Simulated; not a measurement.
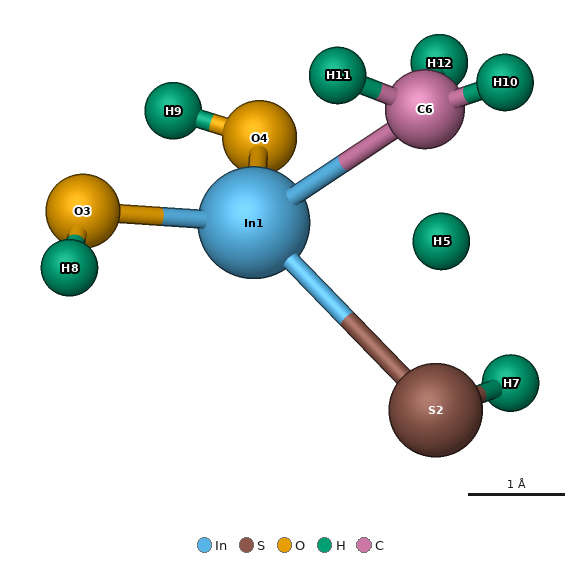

*The structure as given in the input (ball-and-stick view, seen at a tilt; atoms are numbered from 1 in the order of the input). Sticks mark near contacts.*

**Run report: CH$_{7}$InO$_{2}$S, geometry relaxation (part 1 of 2)**

The run: geometry relaxation of CH$_{7}$InO$_{2}$S. Method and program: RKS r2SCANh-D4/def2-SVP.

The input holds or restrains some coordinates. It belongs to a series of runs on one base structure; here: pulled along the bonds that form and break, towards end A. Figures and captions count atoms from 1; the log counts them from 0 in places.

**Input file**
```yaml
crystal:
  periodic: [false, false, false]
  atoms:
    - { symbol: In, position_ang: [-0.4776, -0.2639, -0.8315] }
    - { symbol: S, position_ang: [2.3031, 0.4768, -1.0122] }
    - { symbol: O, position_ang: [-1.0074, -2.1445, -1.0012] }
    - { symbol: O, position_ang: [-1.9961, 0.9444, -1.1031] }
    - { symbol: H, position_ang: [1.3684, 0.3743, 0.5257] }
    - { symbol: C, position_ang: [0.3767, 0.3033, 1.4946] }
    - { symbol: H, position_ang: [1.9378, 1.7531, -1.0617] }
    - { symbol: H, position_ang: [-0.279, -2.7575, -1.0892] }
    - { symbol: H, position_ang: [-2.7368, 0.3856, -1.3518] }
    - { symbol: H, position_ang: [0.9597, 0.5543, 2.3797] }
    - { symbol: H, position_ang: [-0.0496, -0.6857, 1.6622] }
    - { symbol: H, position_ang: [-0.3992, 1.0597, 1.3884] }
basis:
  gaussian: { orbitals: def2-SVP }
hamiltonian:
  xc: r2scanh
  dispersion: d4
relax:
  f_tol: 0.15
  max_steps: 25
  restrain:
    - { distance: [0, 5], at: 3.48, k: 30.0 }
    - { distance: [4, 1], at: 2.66, k: 30.0 }
    - { distance: [0, 1], at: 2.47, k: 30.0 }
    - { distance: [4, 5], at: 1.07, k: 30.0 }
output:
  orbitals: {}
```

Run as:
```bash
dft run input.yaml --threads 4 --pin off --max-ram 5120MiB --backend cpu --events-out ev --progress --plain --runs-dir out
```

**Log**
```
The last accepted step is kept in [file] (removed where the run ends without a failure and the disk answers)
Engine: dft, aarch64-unknown-linux-gnu
Functional definition: r2SCANh
  parameter a = 0.1
  parameter k0 = 0.174
  parameter k1 = 0.065
  parameter a1 = 4.9479
  exchange = (1 - a)*r2scan_x(k0 = k0, k1 = k1, a1 = a1) + a*exact_x
  correlation = r2scan_c
1366 factors; integrals over basis functions are off by at most 3.0e-4 eV
mean field evaluation 1: about -21229.4555 eV, gradient 8.5e1 eV
mean field evaluation 2: about -21172.8959 eV, gradient 1.7e2 eV
mean field evaluation 4: about -21243.7260 eV, gradient 1.2e1 eV
mean field evaluation 8: about -21244.0906 eV, gradient 4.8e-1 eV
mean field evaluation 16: about -21244.1073 eV, gradient 1.1e-4 eV
mean field -21244.10734691 eV, -780.7065452258 hartree, gradient 1.4e-5 eV, S^2 0.000000; 0 other end points of the search recorded, 0 dependent functions left out
the calculation of the forces begins
reference -21244.10736187 eV, -780.7065457755 hartree; 33, 33 occupied and 88, 88 virtual orbitals, 1366 factors
relax step   1: F+E_penalty+E_count = -21244.17629909 eV  Δ(F+E_penalty+E_count) = +0.000e0 eV  max|allowed force component| = 2.440e0 eV/Å  E_restraint = 28.30420615 eV  max|allowed force component, restraints' pulls added| = 3.072e1 eV/Å  Δτ_max = 0.0000 Å  (30 SCF iters, accepted)
  distance In 0 - C 5 = 2.5421 Å
  distance H 4 - S 1 = 1.8026 Å
  distance In 0 - S 1 = 2.8833 Å
  distance H 4 - C 5 = 1.3883 Å
these checks for a lower state are left out or cut short: starts, cluster_reference, orbital_swaps, neighbouring_geometries, increment
1366 factors; integrals over basis functions are off by at most 3.8e-4 eV
mean field -21244.80118339 eV, -780.7320432461 hartree, gradient 1.7e-5 eV, S^2 0.000000; 0 other end points of the search recorded, 0 dependent functions left out
[... from here on the field's lines of each further geometry are left out, up to the last ...]
relax step   2: F+E_penalty+E_count = -21244.86952172 eV  Δ(F+E_penalty+E_count) = -6.932e-1 eV  max|allowed force component| = 5.248e0 eV/Å  E_restraint = 13.64698632 eV  max|allowed force component, restraints' pulls added| = 2.069e1 eV/Å  Δτ_max = 0.1949 Å  (35 SCF iters, accepted)
relax step   3: F+E_penalty+E_count = -21245.31738235 eV  Δ(F+E_penalty+E_count) = -4.479e-1 eV  max|allowed force component| = 5.193e0 eV/Å  E_restraint = 4.71125967 eV  max|allowed force component, restraints' pulls added| = 1.218e1 eV/Å  Δτ_max = 0.1950 Å  (30 SCF iters, accepted)
relax step   4: F+E_penalty+E_count = -21245.54451159 eV  Δ(F+E_penalty+E_count) = -2.271e-1 eV  max|allowed force component| = 3.905e0 eV/Å  E_restraint = 0.76490849 eV  max|allowed force component, restraints' pulls added| = 4.783e0 eV/Å  Δτ_max = 0.1942 Å  (30 SCF iters, accepted)
relax step   5: F+E_penalty+E_count = -21245.98363204 eV  Δ(F+E_penalty+E_count) = -4.391e-1 eV  max|allowed force component| = 2.106e0 eV/Å  E_restraint = 0.01930405 eV  max|allowed force component, restraints' pulls added| = 2.000e0 eV/Å  Δτ_max = 0.1944 Å  (30 SCF iters, accepted)
relax step   6: F+E_penalty+E_count = -21246.12780309 eV  Δ(F+E_penalty+E_count) = -1.442e-1 eV  max|allowed force component| = 9.672e-1 eV/Å  E_restraint = 0.02607166 eV  max|allowed force component, restraints' pulls added| = 1.122e0 eV/Å  Δτ_max = 0.1908 Å  (30 SCF iters, accepted)
relax step   7: F+E_penalty+E_count = -21246.17345424 eV  Δ(F+E_penalty+E_count) = -4.565e-2 eV  max|allowed force component| = 6.243e-1 eV/Å  E_restraint = 0.01499057 eV  max|allowed force component, restraints' pulls added| = 4.922e-1 eV/Å  Δτ_max = 0.1999 Å  (30 SCF iters, accepted)
relax step   8: F+E_penalty+E_count = -21246.19931393 eV  Δ(F+E_penalty+E_count) = -2.586e-2 eV  max|allowed force component| = 8.015e-1 eV/Å  E_restraint = 0.01145820 eV  max|allowed force component, restraints' pulls added| = 2.063e-1 eV/Å  Δτ_max = 0.1999 Å  (29 SCF iters, accepted)
relax step   9: F+E_penalty+E_count = -21246.20659187 eV  Δ(F+E_penalty+E_count) = -7.278e-3 eV  max|allowed force component| = 6.652e-1 eV/Å  E_restraint = 0.01185760 eV  max|allowed force component, restraints' pulls added| = 5.561e-2 eV/Å  Δτ_max = 0.1719 Å  (29 SCF iters, accepted)
relax step  10: F+E_penalty+E_count = -21246.17874204 eV  Δ(F+E_penalty+E_count) = +2.785e-2 eV  max|allowed force component| = 7.722e-1 eV/Å  E_restraint = 0.01232973 eV  max|allowed force component, restraints' pulls added| = 7.674e-1 eV/Å  Δτ_max = 0.1962 Å  (30 SCF iters, rejected (line search))
relax step  11: F+E_penalty+E_count = -21246.20806483 eV  Δ(F+E_penalty+E_count) = -1.473e-3 eV  max|allowed force component| = 6.285e-1 eV/Å  E_restraint = 0.01280638 eV  max|allowed force component, restraints' pulls added| = 1.576e-1 eV/Å  Δτ_max = 0.0955 Å  (29 SCF iters, accepted)
the calculation of the forces begins
reference -21246.14320375 eV, -780.7813615848 hartree; 33, 33 occupied and 88, 88 virtual orbitals, 1366 factors
relax step  12: F+E_penalty+E_count = -21246.20957860 eV  Δ(F+E_penalty+E_count) = -1.514e-3 eV  max|allowed force component| = 6.040e-1 eV/Å  E_restraint = 0.01208605 eV  max|allowed force component, restraints' pulls added| = 4.869e-2 eV/Å  Δτ_max = 0.0363 Å  (30 SCF iters, accepted)
```

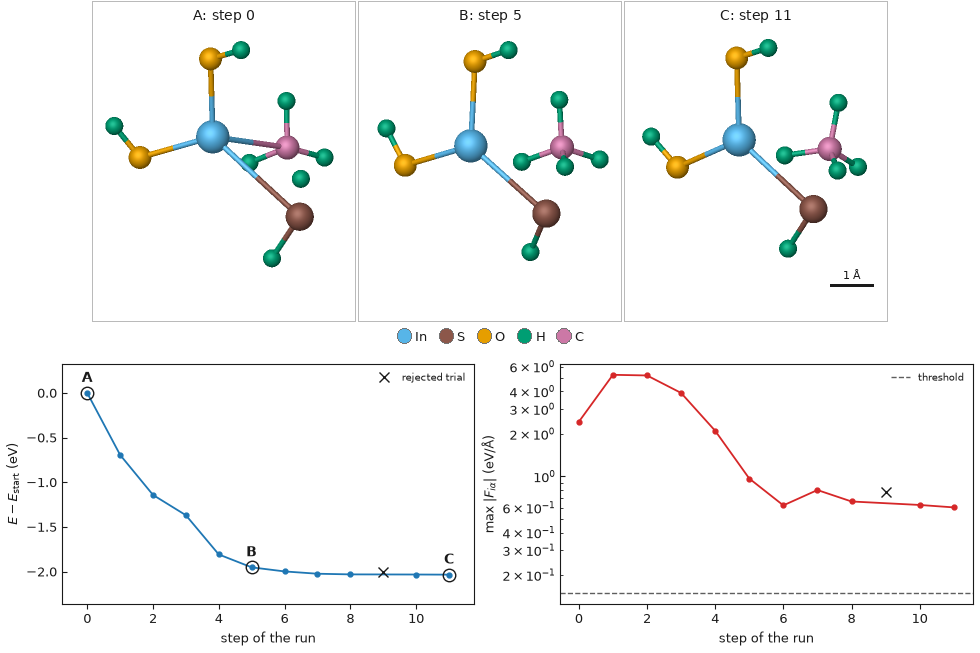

*Frames of the restrained relaxation (ball-and-stick view, seen at an oblique angle) above the curves, on which the letters mark them (the first geometry is step 0 here and step 1 in the log).*

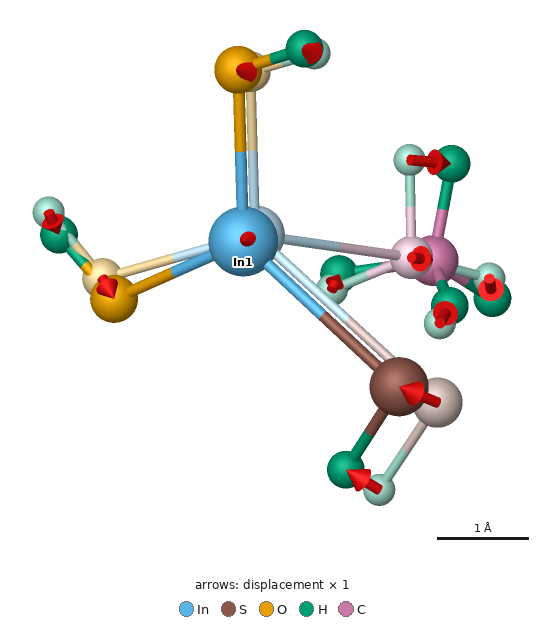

*Start (faint) and end (solid) with the displacements as red arrows, at true length (ball-and-stick view, seen at an oblique angle). The two geometries are laid on each other by the best rigid fit.*

The largest move after the best rigid fit is that of H11, 0.60 Å. Largest moves by element: H 0.60 Å, In 0.59 Å, S 0.57 Å, C 0.42 Å, O 0.42 Å. Among the contacts that change: In1–C6 2.542 → 3.476 Å, In1–S2 2.883 → 2.450 Å, H5–C6 1.388 → 1.087 Å, In1–O3 1.961 → 1.991 Å. Among the angles that change: S2–In1–O4 125.5° → 117.3°, O3–In1–O4 111.7° → 117.6°, In1–O4–H9 105.9° → 111.2°. After 11 geometry steps the energy has fallen by 2.033 eV. Largest force component: 2.4 eV/Å at the start, 0.6 eV/Å at the end. The line search rejected the trial step at point 9 (counted from 0) and went back. (Atoms are counted from 1 in the order of the input.)

```
  distance In 0 - C 5 = 3.4756 Å
  distance H 4 - S 1 = 2.6696 Å
  distance In 0 - S 1 = 2.4498 Å
  distance H 4 - C 5 = 1.0870 Å
1366 factors; integrals over basis functions are off by at most 3.7e-4 eV
mean field -21246.14318894 eV, -780.7813610404 hartree, gradient 9.5e-6 eV, S^2 0.000000; 1 other end points of the search recorded, 0 dependent functions left out
the calculation of the forces begins
reference -21246.14320375 eV, -780.7813615848 hartree; 33, 33 occupied and 88, 88 virtual orbitals, 1366 factors
Total energy: -21246.20959341 eV, -780.7838013597 hartree
Atom 0 at    -0.342764    -0.403531    -1.387430 Å, force     0.604005     0.208836     0.098754 eV/Å
Atom 1 at     2.003972     0.296103    -1.457756 Å, force    -0.527517    -0.212431    -0.252856 eV/Å
Atom 2 at    -0.976067    -2.290903    -1.403371 Å, force     0.021803    -0.031574    -0.011008 eV/Å
Atom 3 at    -1.718829     1.027937    -1.260799 Å, force     0.005599    -0.022650     0.003106 eV/Å
Atom 4 at     1.176422     0.404149     1.078008 Å, force     0.241585    -0.009641    -0.114071 eV/Å
Atom 5 at     0.459488     0.410144     1.894981 Å, force    -0.384176    -0.019479     0.292135 eV/Å
Atom 6 at     1.606620     1.580333    -1.335099 Å, force     0.025086     0.048688     0.002322 eV/Å
Atom 7 at    -0.249700    -2.924272    -1.453186 Å, force    -0.029637     0.019638     0.000192 eV/Å
Atom 8 at    -2.607359     0.654690    -1.203413 Å, force     0.013315     0.002490    -0.000310 eV/Å
Atom 9 at     0.890383     0.932684     2.756979 Å, force     0.001076     0.004251     0.006755 eV/Å
Atom 10 at     0.213964    -0.619938     2.187693 Å, force     0.014368     0.028668    -0.015147 eV/Å
Atom 11 at    -0.456129     0.932505     1.583294 Å, force     0.014492    -0.016798    -0.009871 eV/Å
Dipole moment:     0.010515    -0.129676     0.025434 e Å
```

**Trajectory as extended XYZ (Å, eV, eV/Å), 12 frames, from step=1 to step=12**
```
12
Properties=species:S:1:pos:R:3:forces:R:3 step=1 energy=-21244.17630
In   -0.4776   -0.2639   -0.8315    2.4399   0.6172  -0.0186
S     2.3031    0.4768   -1.0122   -0.8128  -0.9555  -0.9601
O    -1.0074   -2.1445   -1.0012   -0.2879  -0.4088   0.0419
O    -1.9961    0.9444   -1.1031   -0.1634   0.6928   0.0517
H     1.3684    0.3743    0.5257   -2.0846  -0.2312   2.1118
C     0.3767    0.3033    1.4946    1.5323   0.1073  -1.6403
H     1.9378    1.7531   -1.0617   -0.1862   0.5987  -0.0434
H    -0.2790   -2.7575   -1.0892    0.3011  -0.3205  -0.0278
H    -2.7368    0.3856   -1.3518   -0.3243  -0.0796  -0.1050
H     0.9597    0.5543    2.3797    0.1999   0.0651   0.2604
H    -0.0496   -0.6857    1.6622   -0.2189  -0.4144   0.2126
H    -0.3992    1.0597    1.3884   -0.3950   0.3289   0.1168
12
Properties=species:S:1:pos:R:3:forces:R:3 step=2 energy=-21244.86952
In   -0.4296   -0.2715   -1.0067    2.1791   1.0171  -0.2056
S     2.2779    0.4558   -1.1409   -1.4383  -0.6502  -0.8925
O    -1.0082   -2.1491   -1.0027   -0.2424  -0.3399   0.0582
O    -1.9953    0.9469   -1.1045    0.1836   0.2576   0.0373
H     1.2588    0.3632    0.6865   -2.0029  -0.1538   2.3255
C     0.4323    0.3324    1.5971   -1.3848  -1.1025  -5.2479
H     1.9373    1.7546   -1.0623   -0.0847   0.1455  -0.0087
H    -0.2774   -2.7610   -1.0895    0.2512  -0.3489  -0.0186
H    -2.7387    0.3862   -1.3522   -0.2282  -0.0223  -0.0083
H     0.9781    0.5632    2.4134    1.7347   0.8603   3.4114
H    -0.0431   -0.6802    1.6671    0.4912   0.4480   0.2086
H    -0.3921    1.0594    1.3944    0.5416  -0.1109   0.3405
```

The r2SCANh-D4/def2-SVP relaxation behind this (12 atoms in its input) took 77 s of wall time on 4 threads of Arm Neoverse N1, with a peak memory of 0.35 GiB. The host was shared with other jobs. The program was a development build.
